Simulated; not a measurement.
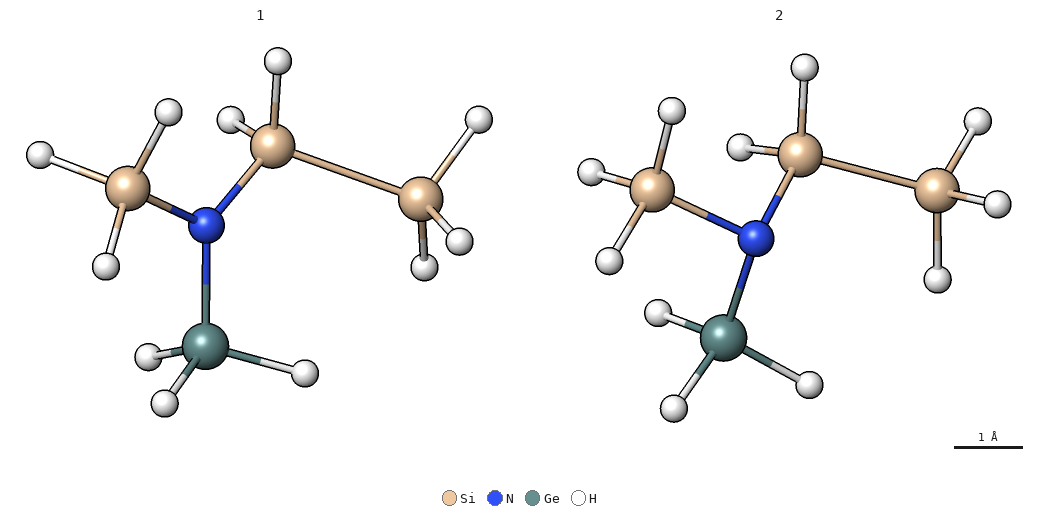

Two geometries of GeSi3NH11 (coarse preliminary run), drawn at one scale. One is the start of a relaxation, the other its converged end. The picture is a ball-and-stick view, seen from a free direction.

Theory: RKS PBE-D4/def2-SVP. Set-up: force threshold 0.03 eV/Å; at most 200 steps.

> Which of the two is the end point?

Structure 1 is the relaxed one. The start comes from a force field. Over 11 accepted moves (12 points after the start) the energy falls by 0.933 eV. The largest force component goes from 4.1 to 0.01 eV/Å. The line search rejected the trial step at point 4 of the run, counted from 0. The largest move after the best rigid fit is that of an H atom, 0.75 Å. Largest moves by element: H 0.75 Å, N 0.70 Å, Si 0.31 Å, Ge 0.13 Å. Some distances before and after: Si–Si 2.189 → 2.363 Å, H–Si 1.364 → 1.510 Å, H–Si 1.453 → 1.508 Å, H–Si 1.555 → 1.505 Å. Among the angles between lasting bonds that change: Si–N–Si 103.9° → 120.3°, Si–N–Ge 106.2° → 119.9°, Si–N–Ge 106.4° → 118.9°.

The run behind this (16 atoms in its input) took 35 s of wall time on 4 threads of Arm Neoverse V1. Launch command: `dft run in.yaml --threads 4 --pin off --events-out ev --progress --plain --max-ram 11315MiB`. The host was shared, so the time is rough. The program was a development build.
